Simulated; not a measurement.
# The potential across Br/Ta(110)

A slab of Br/Ta(110) between vacuum on both sides (PBE, 6 × 6 k-points in the plane). The curve is the electrostatic potential energy of an electron, averaged over planes parallel to the surface; zero is the Fermi level.

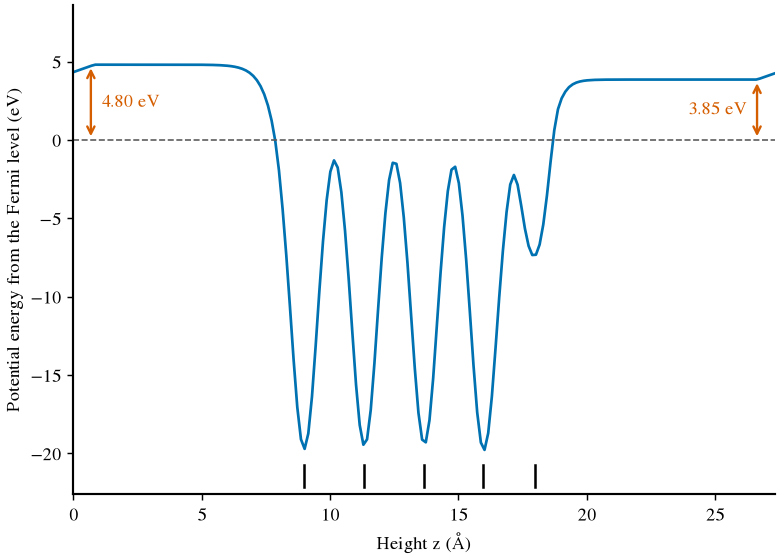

Away from the slab the potential is flat, and its height above the Fermi level is the work function: 3.85 eV on the upper face and 4.80 eV on the lower one. The difference of 0.95 eV is the step that the slab's dipole makes between its two sides. The kink at the cell's edge is the counter-step of the dipole correction. The ticks at the foot mark the five atomic layers, the adsorbate among them, 9.0 Å from the first to the last. There is one Br atom to 15.5 Å² of surface. Br sits on the upper face alone, in hollows; whether it would rather sit elsewhere isn't told here. The lower face is bare. Near the atoms the curve depends on how their cores are smoothed; only its flat parts count here. With so few layers the work function can still change by about a tenth of an eV as the slab grows.

Unless a measurement is named, the values are calculated.

The run (relaxation of atoms and DOS, PBE, Ta8Br, 18 atoms, k-mesh 6×6×1, cutoff 420 eV) took 7.6 min on 4 threads of Arm Neoverse V1, shared host.
